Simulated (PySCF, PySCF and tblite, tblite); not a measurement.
**C₃H₅ClF₃Si−: a path driven as pyramidal inversion, and NMR exchange**

How fast is pyramidal inversion in C₃H₅ClF₃Si− (`FC(F)(F)CC[SiH-]Cl`), and when do the exchanging lines merge?

Computed with tblite 0.8.0 (tight binding) and PySCF 2.14.0 (DFT, with response routines of our own); each step states its level. Atoms count from 0 throughout.

### 1 The molecule as given

13 atoms, charge -1, multiplicity 1; geometry from: force field or distance geometry start.

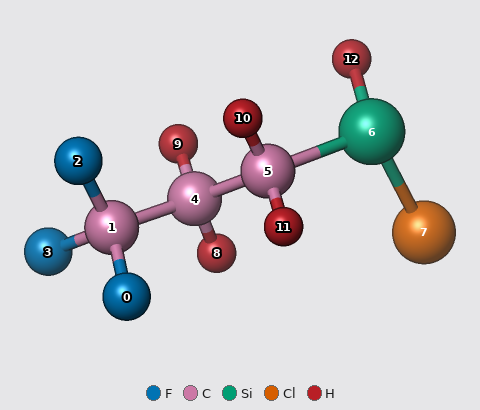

The starting geometry (fluorine blue, carbon pink, silicon teal, chlorine orange, hydrogen red), atoms numbered.

### 2 GFN2-xTB relaxation, start minimum

What the job is given:

```
{"job": {"xc": "GFN2-xTB", "basis": "xTB", "kind": "relax"}, "charge": -1, "multiplicity": 1}
F      1.964100     1.214300     1.025600
C      1.791200     0.233400     0.111700
F      2.259100    -0.921200     0.675400
F      2.577200     0.519400    -0.950800
C      0.346100     0.093900    -0.291800
C     -0.572600    -0.226200     0.887300
Si    -2.373100    -0.461400     0.474500
Cl    -3.093500     1.284700    -0.314700
H      0.037400     1.026800    -0.778000
H      0.266200    -0.693600    -1.053900
H     -0.213600    -1.142700     1.375200
H     -0.487400     0.571200     1.636900
H     -2.505700    -1.498100    -0.567600
```

Command:

```
> OMP_NUM_THREADS=1 python ens_run.py task.json out
```

The driver reads the study from task.json and runs its stages one after another.

The program printed:

```text
step      E/eV     max force
  0    -807.23502    2.501
  1    -807.37537    1.876
  2    -807.54317    0.800
  3    -807.58599    0.709
  4    -807.60974    0.356
  5    -807.61791    0.307
  6    -807.62389    0.234
  7    -807.62999    0.277
  8    -807.63662    0.237
  9    -807.64225    0.182
 10    -807.64637    0.192
 11    -807.64964    0.182
 12    -807.65312    0.176
 13    -807.65682    0.211
 14    -807.66085    0.261
 15    -807.66567    0.275
 16    -807.67089    0.232
 17    -807.67532    0.176
 18    -807.67850    0.142
 19    -807.68071    0.121
 20    -807.68255    0.100
 21    -807.68418    0.114
 22    -807.68549    0.104
 23    -807.68670    0.090
 24    -807.68811    0.091
 25    -807.68962    0.115
 26    -807.69086    0.102
 27    -807.69166    0.073
 28    -807.69217    0.055
 29    -807.69260    0.050
 30    -807.69302    0.053
 31    -807.69338    0.066
 32    -807.69369    0.050
 33    -807.69392    0.034
 34    -807.69409    0.034
 35    -807.69425    0.044
 36    -807.69443    0.053
 37    -807.69462    0.043
 38    -807.69478    0.035
 39    -807.69488    0.027
 40    -807.69498    0.023
 41    -807.69508    0.027
 42    -807.69518    0.026
 43    -807.69527    0.030
 44    -807.69537    0.033
 45    -807.69551    0.038
 46    -807.69569    0.044
 47    -807.69589    0.038
 48    -807.69607    0.030
 49    -807.69622    0.039
 50    -807.69638    0.046
 51    -807.69656    0.043
 52    -807.69674    0.030
 53    -807.69688    0.025
 54    -807.69696    0.025
 55    -807.69700    0.018
 56    -807.69702    0.012
 57    -807.69704    0.011
 58    -807.69705    0.011
 59    -807.69706    0.012
 60    -807.69707    0.009
 61    -807.69708    0.007
 62    -807.69709    0.008
 63    -807.69710    0.009
 64    -807.69711    0.008
 65    -807.69711    0.007
 66    -807.69712    0.005
 67    -807.69712    0.006
 68    -807.69712    0.005
 69    -807.69712    0.003
 70    -807.69713    0.004
 71    -807.69713    0.003
 72    -807.69713    0.002
```

Gain 0.462 eV; displacement 0.19 Å root mean square.

### 3 Relaxed scan, inversion

What the job is given:

```
{"job": {"xc": "GFN2-xTB", "basis": "xTB", "coordinate": [["t", [12, 5, 7, 6], 0.3333333333333333], ["t", [5, 7, 12, 6], 0.3333333333333333], ["t", [7, 12, 5, 6], 0.3333333333333333]], "kind": "drive"}, "charge": -1, "multiplicity": 1}
F      1.967556     1.229620     0.965671
C      1.707853     0.252239     0.076931
F      2.301028    -0.856015     0.576411
F      2.453369     0.570045    -1.019408
C      0.248272     0.067726    -0.232750
C     -0.581133    -0.286986     0.992124
Si    -2.458914    -0.524997     0.586440
Cl    -2.738272     1.372210    -0.615691
H     -0.123788     0.999844    -0.665187
H      0.178184    -0.719101    -0.989257
H     -0.205914    -1.215104     1.437647
H     -0.456595     0.496016     1.744396
H     -2.296034    -1.385011    -0.627450
```

The program printed:

```text
point  coordinate     E/eV
  0     41.600     -807.54848
  1     31.100     -807.13435
  2     18.400     -806.53680
  3      0.100     -806.14174
  4    -18.700     -806.57321
  5    -30.900     -807.15312
  6    -41.300     -807.54502
  7    -50.000     -807.68390
```

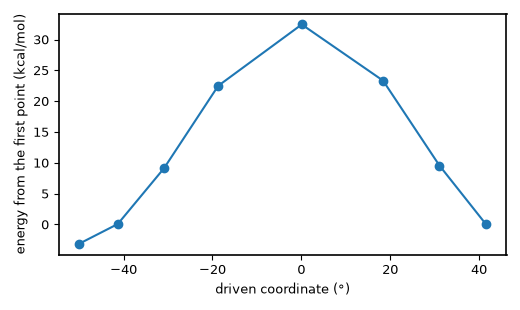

Energy along the scan.

### 4 Nudged elastic band, leg 1

The job, as its differences from that of step 3:

```diff
@@ -1,2 +1,2 @@
-{"job": {"xc": "GFN2-xTB", "basis": "xTB", "coordinate": [["t", [12, 5, 7, 6], 0.3333333333333333], ["t", [5, 7, 12, 6], 0.3333333333333333], ["t", [7, 12, 5, 6], 0.3333333333333333]], "kind": "drive"}, "charge": -1, "multiplicity": 1}
+{"job": {"xc": "GFN2-xTB", "basis": "xTB", "kind": "neb"}, "charge": -1, "multiplicity": 1}
 F      1.967556     1.229620     0.965671
```

The program printed:

```text
image   E - E0 / eV
  0       0.0000
  1       0.1489
  2       1.5538
  3       0.2135
  4       0.0493
  5       0.0229
  6       0.0096
```

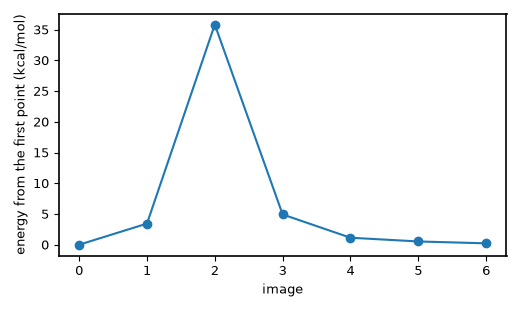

Energy along the band.

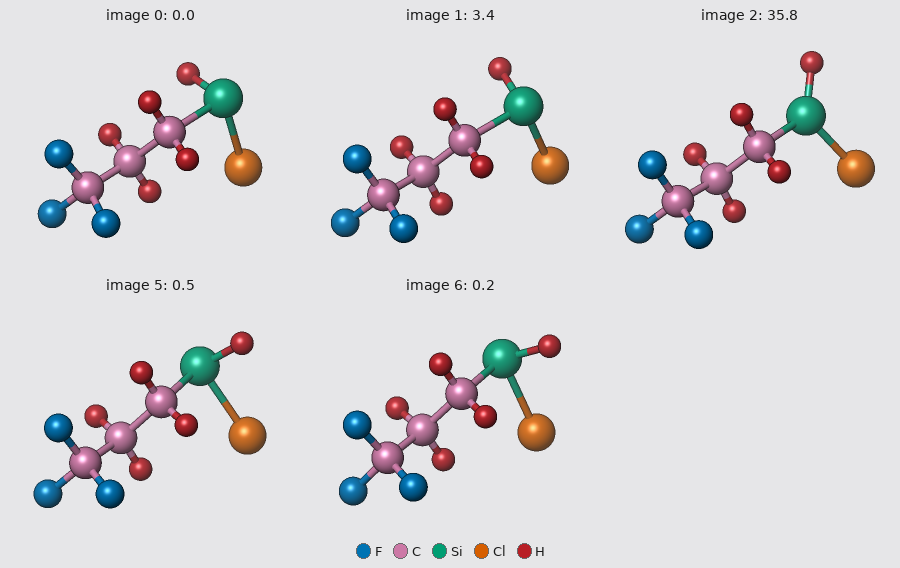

Images along the band, with energies in kcal/mol.

### 5 Saddle search, leg 1

What the job is given:

```
{"job": {"xc": "GFN2-xTB", "basis": "xTB", "kind": "saddle"}, "charge": -1, "multiplicity": 1}
F      2.021213     1.199410     0.933367
C      1.840866     0.259070    -0.012532
F      2.329134    -0.883064     0.512095
F      2.716173     0.586065    -1.001997
C      0.421726     0.141203    -0.507258
C     -0.551859    -0.248154     0.598929
Si    -2.300791    -0.478937    -0.014270
Cl    -3.250460     1.299001    -0.553151
H      0.139766     1.106225    -0.932196
H      0.416623    -0.606031    -1.302115
H     -0.258434    -1.207979     1.018230
H     -0.489550     0.496604     1.392921
H     -3.034405    -1.663414    -0.132022
```

The program printed:

```text
step      E/eV     max force
  0    -806.14336   0.0616
  1    -806.14525   0.0498
  2    -806.14582   0.0578
  3    -806.14606   0.0051
  4    -806.14600   0.0331
  5    -806.14611   0.0062
  6    -806.14612   0.0000
lowest wavenumbers (cm-1): -731.6 28.3 43.9 88.3 136.9 149.7
```

Point group C1; 1 imaginary mode, 732i cm⁻¹, carried by H12, Si6. Steps downhill from it reached both ends.

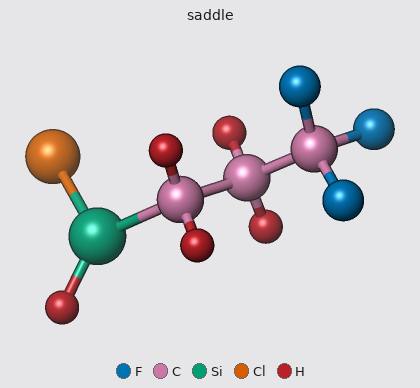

The saddle point.

### 6 Shieldings, start: PBE0/pcSseg-1

What the job is given:

```
{"job": {"kind": "nmr", "xc": "PBE0", "basis": "pcSseg-1", "pop": false}, "charge": -1, "multiplicity": 1}
F      1.967556     1.229620     0.965671
C      1.707853     0.252239     0.076931
F      2.301028    -0.856015     0.576411
F      2.453369     0.570045    -1.019408
C      0.248272     0.067726    -0.232750
C     -0.581133    -0.286986     0.992124
Si    -2.458914    -0.524997     0.586440
Cl    -2.738272     1.372210    -0.615691
H     -0.123788     0.999844    -0.665187
H      0.178184    -0.719101    -0.989257
H     -0.205914    -1.215104     1.437647
H     -0.456595     0.496016     1.744396
H     -2.296034    -1.385011    -0.627450
```

The program printed:

```text
coarse grid: 12864 points
cycle   1  E = -1165.6604025487  dE =  7.764e-01  |g| = 9.292e-01  |ddm| = 3.192e+00
cycle   2  E = -1165.5397068839  dE =  1.207e-01  |g| = 1.322e+00  |ddm| = 1.478e+00
cycle   3  E = -1165.8233203221  dE = -2.836e-01  |g| = 7.426e-02  |ddm| = 7.320e-01
cycle   4  E = -1165.8242787929  dE = -9.585e-04  |g| = 4.228e-02  |ddm| = 1.171e-01
cycle   5  E = -1165.8246374603  dE = -3.587e-04  |g| = 6.511e-03  |ddm| = 4.677e-02
cycle   6  E = -1165.8246475786  dE = -1.012e-05  |g| = 2.826e-03  |ddm| = 1.208e-02
cycle   7  E = -1165.8246493705  dE = -1.792e-06  |g| = 5.757e-04  |ddm| = 3.666e-03
final grid: 118968 points
cycle   8  E = -1165.8896899124  dE = -4.914e-05  |g| = 7.745e-03  |ddm| = 2.887e-02
cycle   9  E = -1165.8896808175  dE =  9.095e-06  |g| = 1.034e-02  |ddm| = 1.487e-02
cycle  10  E = -1165.8897018570  dE = -2.104e-05  |g| = 7.708e-04  |ddm| = 8.392e-03
cycle  11  E = -1165.8897019297  dE = -7.272e-08  |g| = 2.250e-04  |ddm| = 8.426e-04
cycle  12  E = -1165.8897019385  dE = -8.773e-09  |g| = 6.698e-05  |ddm| = 2.661e-04
cycle  13  E = -1165.8897019393  dE = -8.527e-10  |g| = 1.869e-05  |ddm| = 7.484e-05
converged SCF energy = -1165.8897019393

GIAO shielding tensors (ppm)
atom      isotropic    diamagn.    paramagn.     s11        s22        s33       span
  0 F      265.920     474.078    -208.158    173.500    272.472    351.787    178.287
  1 C       46.341     243.471    -197.130     33.928     42.763     62.332     28.404
  2 F      260.615     474.431    -213.815    164.158    266.141    351.547    187.388
  3 F      251.233     473.774    -222.540    153.448    245.936    354.316    200.868
  4 C      146.073     250.749    -104.677    115.669    149.694    172.855     57.186
  5 C      165.060     249.621     -84.561    149.354    171.096    174.731     25.377
  6 Si     272.766     874.273    -601.507     67.119    363.184    387.996    320.878
  7 Cl    1065.246    1149.059     -83.812    926.387   1020.978   1248.374    321.987
  8 H       27.917      30.594      -2.677     21.287     28.078     34.386     13.099
  9 H       29.715      31.512      -1.797     24.783     30.791     33.571      8.788
 10 H       31.363      31.141       0.222     26.492     30.997     36.599     10.106
 11 H       30.665      31.017      -0.352     26.796     30.250     34.950      8.155
 12 H       25.730      28.992      -3.262     23.540     24.351     29.298      5.758
```

It took 19 s on 1 thread of Arm Neoverse V1, shared host; peak memory 0.8 GiB.

This run: HOMO -0.53 eV, LUMO 4.82 eV.

[end of part 1 of 2]
